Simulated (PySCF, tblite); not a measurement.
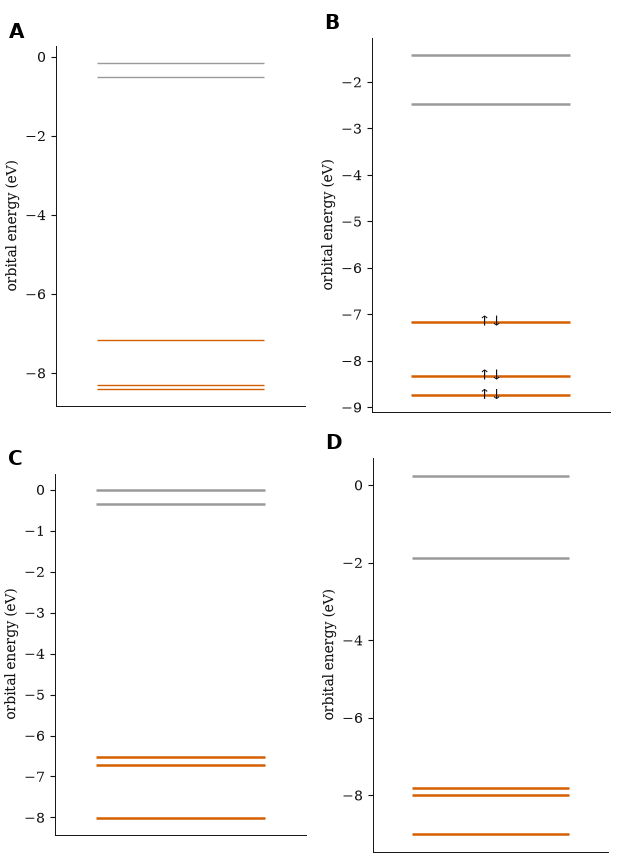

Kohn-Sham orbital energies near the frontier, B3LYP/def2-SVPD with PySCF 2.14.0, at a GFN2-xTB geometry (a minimum by its frequencies), isolated molecule; empty levels in grey, levels within 0.03 eV side by side.

Question: Pair each panel with its molecule.
1. C₄H₇NO₂Si₂, SMILES C=C[Si@@](O)(C=O)[SiH2]C#N
2. C₃H₉F₂PSi₂, SMILES F[SiH2]P[SiH2][C@H]1C[C@H]1F
3. C₆H₇BF₂, SMILES C#C[C@@H]1BC[C@@H](F)[C@H]1F
4. CH₁₂BN₃Si₂, SMILES CNB(N)[SiH2]N[SiH3]

Answer: A: 2 (HOMO −7.16 eV, LUMO −0.51 eV)
B: 1 (HOMO −7.17 eV, LUMO −2.47 eV)
C: 4 (HOMO −6.53 eV, LUMO −0.34 eV)
D: 3 (HOMO −7.80 eV, LUMO −1.89 eV)

Caveats, for all or some of the runs: empty levels above zero depend strongly on the basis; one conformer of a flexible molecule; the tight-binding geometry is rougher than a DFT one and adds to the error.
